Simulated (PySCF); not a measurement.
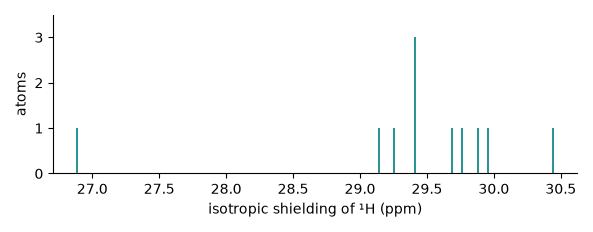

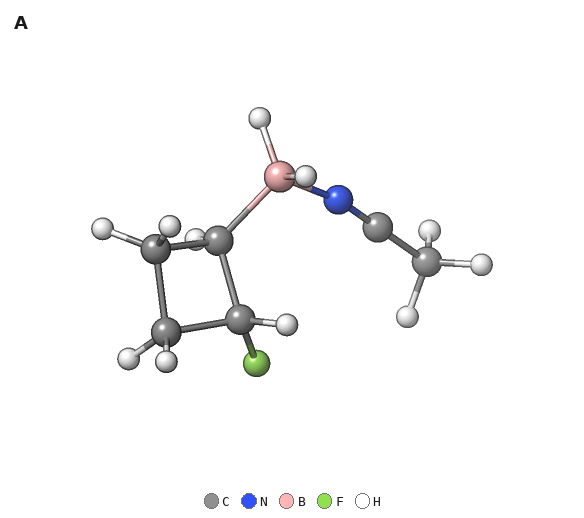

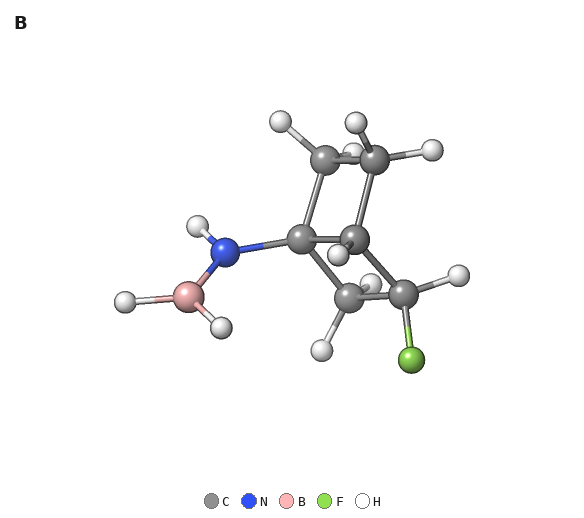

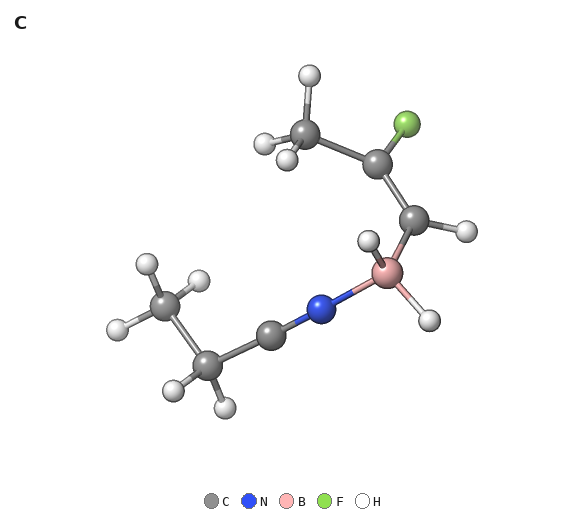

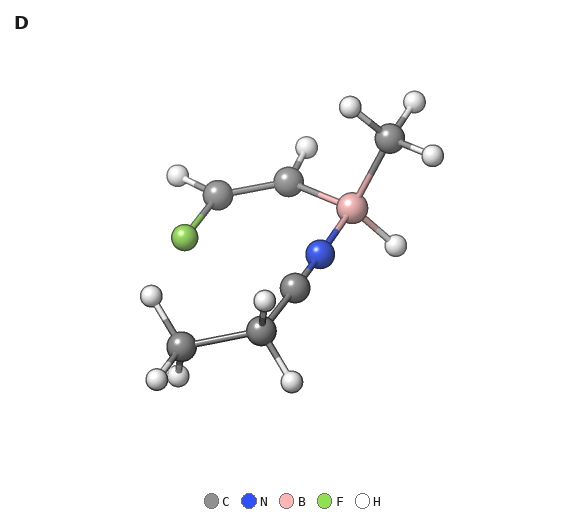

The sticks are computed shieldings of one of the molecules, for one fixed geometry (GFN2-xTB) with near-equal lines merged to their mean. Low shielding means a high chemical shift. Method: GIAO PBE0/pcSseg-1 NMR shielding, non-relativistic, gas phase (PySCF 2.14.0).

Match the spectrum to a structure.

Answer. A, `CC#[N+][BH2-][C@@H]1CC[C@H]1F`. Its 11 H atoms give lines at 26.89, 29.14, 29.25, 29.41 (3 atoms), 29.69, 29.76, 29.88, 29.96, 30.44 ppm.

The geometry is semi-empirical. Around B such bond lengths and angles can be off by a tenth of an ångström or more and by several degrees, and values that hang on the shape move with them.

Run times: 4 timed runs behind this (PBE0/pcSseg-1 NMR shielding; inputs of 20 atoms) took 69 to 86 s of wall time each, on one thread of Arm Neoverse N1. The hosts were shared, so the times are rough.
